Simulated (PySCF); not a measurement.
# FCI/STO-6G run of CHS (SMILES [CH]=S)

What is the vertical doublet–quartet gap of CHS at FCI/STO-6G? Input form: a Python script.

The results are computed with PySCF 2.14.0.

8 further runs of the same task are left out: 8 set aside as unsound or not needed.

## 1. The system as given

The species is CHS (3 atoms), meant as a doublet with charge 0. SMILES: `[CH]=S`. The shape is that of a GFN2-xTB optimisation.

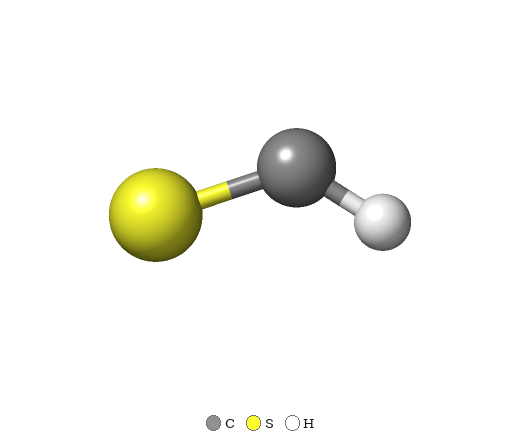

Viewed from a chosen angle; carbon grey, sulfur yellow, hydrogen white.

## 2. A single-point energy at FCI/STO-6G

Input file run.py:

```python
# [CH]=S
from pyscf import gto, mcscf

molecule = gto.Mole()
molecule.atom = '''
C     -0.307137     0.697838    -0.086738
S      2.137696    -0.440911     1.123367
H     -1.830559    -0.256927    -1.036628
'''
molecule.unit = 'bohr'
molecule.charge = 0
molecule.max_memory = 1860
molecule.spin = 1
molecule.verbose = 3
molecule.basis = 'sto-6g'
molecule.build()

mf = molecule.ROHF()
mf.conv_tol = 1e-10
mf.kernel()
if not mf.converged:
    mf = mf.newton().run(mf.mo_coeff, mf.mo_occ)

cas = mcscf.CASCI(mf, mf.mo_coeff.shape[-1] - 6, (molecule.nelec[0] - 6, molecule.nelec[1] - 6))  # full CI above the frozen core
cas.fix_spin_(ss=0.75)
cas.kernel()
e_tot = cas.e_tot
print('Final energy', e_tot)
```

On the command line:

```
$ OMP_NUM_THREADS=1 python run.py
```

The program printed:

```text
converged SCF energy = -434.404733913031
CASCI E = -434.530885884414  E(CI) = -27.2100312854624  S^2 = 0.7500000
Final energy -434.5308858844138
```

Wall time 0.99 s (1 thread of Arm Neoverse V1, shared host); peak memory 0.12 GiB.

## 3. The quartet

Input file input.py:

```python
from pyscf import gto, mcscf

system = gto.Mole()
system.atom = '''
C     -0.307137     0.697838    -0.086738
S      2.137696    -0.440911     1.123367
H     -1.830559    -0.256927    -1.036628
'''
system.max_memory = 1860
system.verbose = 4
system.spin = 3
system.unit = 'bohr'
system.basis = 'sto-6g'
system.build()

mf = system.ROHF()
mf.conv_tol = 1e-10
mf.kernel()
if not mf.converged:
    mf = mf.newton().run(mf.mo_coeff, mf.mo_occ)

cas = mcscf.CASCI(mf, mf.mo_coeff.shape[-1] - 6, (system.nelec[0] - 6, system.nelec[1] - 6))  # full CI above the frozen core
cas.fix_spin_(ss=3.75)
cas.kernel()
e_tot = cas.e_tot
print('E(%s) = %.9f' % ('FCI', e_tot))
```

On the command line:

```
$ OMP_NUM_THREADS=1 python input.py
```

The program printed:

```text
PySCF version 2.14.0

[INPUT] num. atoms = 3
[INPUT] num. electrons = 23
[INPUT] charge = 0
[INPUT] spin (= nelec alpha-beta = 2S) = 3
[INPUT] symmetry False subgroup None
[INPUT] Mole.unit = bohr
[INPUT] Symbol           X                Y                Z      unit          X                Y                Z       unit  Magmom
[INPUT]  1 C     -0.162529901030   0.369279966514  -0.045899772921 AA   -0.307137000000   0.697838000000  -0.086738000000 Bohr   0.0
[INPUT]  2 S      1.131220007075  -0.233320053244   0.594460215900 AA    2.137696000000  -0.440911000000   1.123367000000 Bohr   0.0
[INPUT]  3 H     -0.968690106045  -0.135959913270  -0.548559913802 AA   -1.830559000000  -0.256927000000  -1.036628000000 Bohr   0.0

nuclear repulsion = 38.9647871102037
number of shells = 9
number of NR pGTOs = 90
number of NR cGTOs = 15
basis = sto-6g
ecp = {}

******** <class 'pyscf.scf.rohf.ROHF'> ********
method = ROHF
initial guess = minao
damping factor = 0
level_shift factor = 0
DIIS = <class 'pyscf.scf.diis.CDIIS'>
diis_start_cycle = 1
diis_space = 8
diis_damp = 0
SCF conv_tol = 1e-10
SCF conv_tol_grad = None
SCF max_cycles = 50
direct_scf = True
direct_scf_tol = 1e-13
num. doubly occ = 10  num. singly occ = 3
Set gradient conv threshold to 1e-05
init E= -434.353075364913
  HOMO = 0.0692492313222838  LUMO = 0.491767110632589  gap/eV = 11.49730
cycle= 1 E= -434.310807399731  delta_E= 0.0423  |g|= 0.146  |ddm|= 2.02
  HOMO = 0.0761453651602313  LUMO = 0.639412351294652  gap/eV = 15.32728
cycle= 2 E= -434.343658497955  delta_E= -0.0329  |g|= 0.0531  |ddm|= 0.365
  HOMO = 0.054680993258972  LUMO = 0.63552250879038  gap/eV = 15.80550
cycle= 3 E= -434.346720617154  delta_E= -0.00306  |g|= 0.0149  |ddm|= 0.112
  HOMO = 0.0611665123113514  LUMO = 0.640757923244773  gap/eV = 15.77149
cycle= 4 E= -434.347211457012  delta_E= -0.000491  |g|= 0.00619  |ddm|= 0.0549
  HOMO = 0.057950866006811  LUMO = 0.63978149555829  gap/eV = 15.83242
cycle= 5 E= -434.347276239756  delta_E= -6.48e-05  |g|= 0.0012  |ddm|= 0.0225
  HOMO = 0.0580282163829674  LUMO = 0.639603383218818  gap/eV = 15.82547
cycle= 6 E= -434.347281948401  delta_E= -5.71e-06  |g|= 0.00039  |ddm|= 0.00719
  HOMO = 0.0580582931234315  LUMO = 0.639583952996471  gap/eV = 15.82412
cycle= 7 E= -434.347282506272  delta_E= -5.58e-07  |g|= 8.47e-05  |ddm|= 0.00257
  HOMO = 0.0580705545462396  LUMO = 0.639588096440371  gap/eV = 15.82390
cycle= 8 E= -434.347282522842  delta_E= -1.66e-08  |g|= 2.16e-05  |ddm|= 0.000371
  HOMO = 0.0580739569424863  LUMO = 0.639589465181627  gap/eV = 15.82384
cycle= 9 E= -434.347282523992  delta_E= -1.15e-09  |g|= 2.73e-06  |ddm|= 0.000124
  HOMO = 0.0580746082786882  LUMO = 0.63958979829004  gap/eV = 15.82383
cycle= 10 E= -434.347282523998  delta_E= -6.2e-12  |g|= 3.9e-07  |ddm|= 7.25e-06
  HOMO = 0.0580747914807972  LUMO = 0.639589873033682  gap/eV = 15.82383
Extra cycle  E= -434.347282523998  delta_E= -1.71e-13  |g|= 1.1e-07  |ddm|= 8.24e-07
converged SCF energy = -434.347282523998

******** <class 'pyscf.mcscf.casci.CASCI'> ********
CAS (7e+4e, 9o), ncore = 6, nvir = 0
natorb = False
canonicalization = True
sorting_mo_energy = False
******** <class 'pyscf.fci.addons.SpinPenaltyFCISolver'> ********
max. cycles = 200
conv_tol = 1e-08
davidson only = True
linear dependence = 1e-12
level shift = 0.001
max iter space = 12
nroots = 1
pspace_size = 400
spin = None
Density matrix diagonal elements [1.99066363 1.98099025 1.97910223 1.9891477  1.00167658 0.99861954
 1.00969679 0.02834641 0.02175688]
CASCI converged
CASCI E = -434.397172875667  E(CI) = -27.0768050594452  S^2 = 3.7500000
E(FCI) = -434.397172876
```

Wall time 0.94 s (1 thread of Arm Neoverse V1, shared host); peak memory 0.12 GiB.

## 4. Results

At FCI/STO-6G, 6 core orbitals frozen:

| quantity | value |
| --- | --- |
| doublet: total energy | -434.53089 Eh |
| doublet: dipole moment (Hartree–Fock density) | 0.82 D |
| doublet: correlation energy (6 core orbitals frozen) | -126.2 mEh |
| quartet: total energy | -434.39717 Eh |
| quartet: dipole moment (Hartree–Fock density) | 0.11 D |
| quartet: correlation energy (6 core orbitals frozen) | -49.9 mEh |
| vertical energy of the quartet above the doublet | 3.639 eV |

In words: At this shape the quartet lies 3.64 eV (84 kcal/mol) above the doublet. In a minimal basis such a difference can be off by several eV, whatever the method. Mulliken charges (doublet) of the mean-field density run from -0.18 on C1 to +0.11 on S2; they depend strongly on the basis.
